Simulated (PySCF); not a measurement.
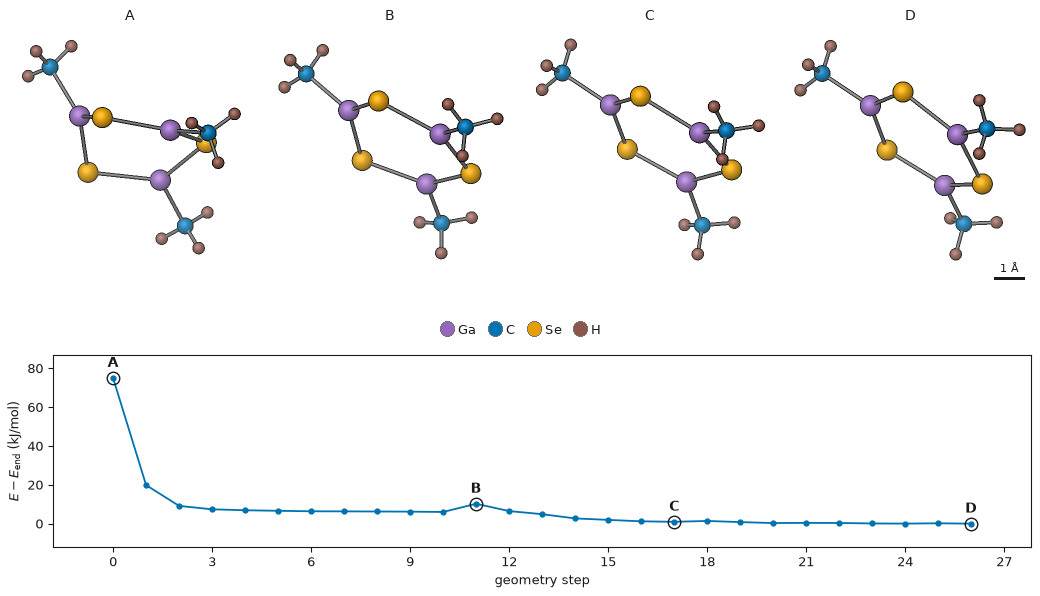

Frames of a relaxation of C$_{3}$H$_{9}$Ga$_{3}$Se$_{3}$, marked on the history of the run. The picture is a ball-and-stick view, seen from a free direction.

The start comes from GFN2-xTB. Its atoms were then displaced at random by about 0.03 Å.

The calculation used PBE0-D3(BJ)/def2-SVP geometry optimisation, gas phase in PySCF. 

Q: Describe the path.

A: The energy falls by 75.0 kJ/mol in 26 geometry steps. The largest move after the best rigid fit is that of a Se atom, 1.55 Å. Largest moves by element: Se 1.55 Å, H 0.92 Å, Ga 0.54 Å, C 0.40 Å. Some distances before and after: C–Ga 2.142 → 1.963 Å, Ga–Se 2.448 → 2.328 Å, Ga–Se 2.428 → 2.330 Å, C–Ga 2.046 → 1.963 Å. Bond angles that change, for instance: Ga–Se–Ga 99.1° → 110.1°, Se–Ga–Se 120.2° → 130.0°, Ga–Se–Ga 102.7° → 109.7°. Cost: 16 min on 2 threads of AMD EPYC 9R45 96-Core Processor, with other jobs on the host. From step 0 to 11: a Se atom moves most (1.14 Å), energy −64.7 kJ/mol. From step 11 to 17: a Se atom moves most (0.53 Å), energy −9.28 kJ/mol. From step 17 to 26: a Se atom moves most (0.62 Å), energy −0.96 kJ/mol.

| step | E − E(0), kJ/mol |
| --- | --- |
| 0 | 0.00 |
| 1 | -55.13 |
| 2 | -65.82 |
| 3 | -67.59 |
| 4 | -68.07 |
| 5 | -68.35 |
| 6 | -68.60 |
| 7 | -68.65 |
| 8 | -68.71 |
| 9 | -68.78 |
| 10 | -68.95 |
| 11 | -64.74 |
| 12 | -68.49 |
| 13 | -70.10 |
| 14 | -72.27 |
| 15 | -73.03 |
| 16 | -73.76 |
| 17 | -74.02 |
| 18 | -73.58 |
| 19 | -74.17 |
| 20 | -74.66 |
| 21 | -74.57 |
| 22 | -74.62 |
| 23 | -74.87 |
| 24 | -74.94 |
| 25 | -74.78 |
| 26 | -74.98 |
